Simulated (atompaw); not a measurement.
```
Element                 : C
Generator               : atompaw 4.2.0.5
Type                    : PAW
Functional              : PBEsol
Relativity              : scalar-relativistic
Frozen core             : [He]
Valence charge          : 4
Reference configuration : 2s2 2p2
Partial waves           : 2s (bound): rc 1.00 bohr; 2s channel at 1.85 Ry: rc 3.00 bohr; 2p (bound): rc 3.00 bohr; 2p channel at 2.55 Ry: rc 1.64 bohr
Local potential         : bessel scheme, radius 2.10 bohr
Core correction         : smooth core density matched at 1.90 bohr
Augmentation charge     : sinc compensation charge, radius 2.40 bohr; PAW radius 3.00 bohr; waves and projectors: custom rrkj gramschmidtortho
```

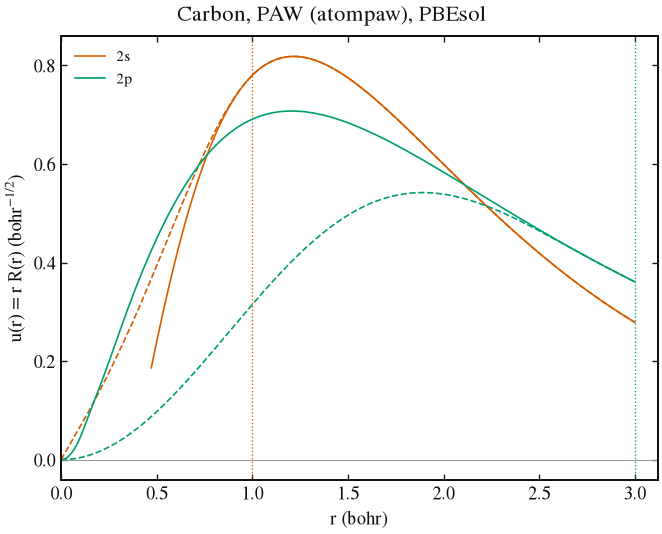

Pseudo-waves (dashed) against the all-electron radial functions (solid). Dotted lines mark the matching radii. The all-electron curves start outside the innermost oscillations, which aren't drawn.

Pseudo-waves: 2s has no node; 2p has no node.

* Cutoffs needed: 30 Ry and 40 Ry (the cutoffs, on a coarse ladder, from which the occupation-weighted sum of valence levels, in a spherical-Bessel basis at the reference potential, stays within 10 and 1 mRy of its value at 400 Ry)
* Ghost test: no ghost state below the valence levels in the s, p, d, f channels (spherical-Bessel basis up to 400 Ry, 20 bohr box)
* Lowest eigenvalue of the overlap operator: 0.69 (s channel)
* Overlap eigenvalues printed by atompaw (projector basis): 0.471, 0.556, 6.1, 131
* Share of each valence orbital outside the PAW sphere: 2s 4 %, 2p 11 %

Run time: the atompaw run behind this took 1.3 s (wall time) on one thread (processor not recorded).
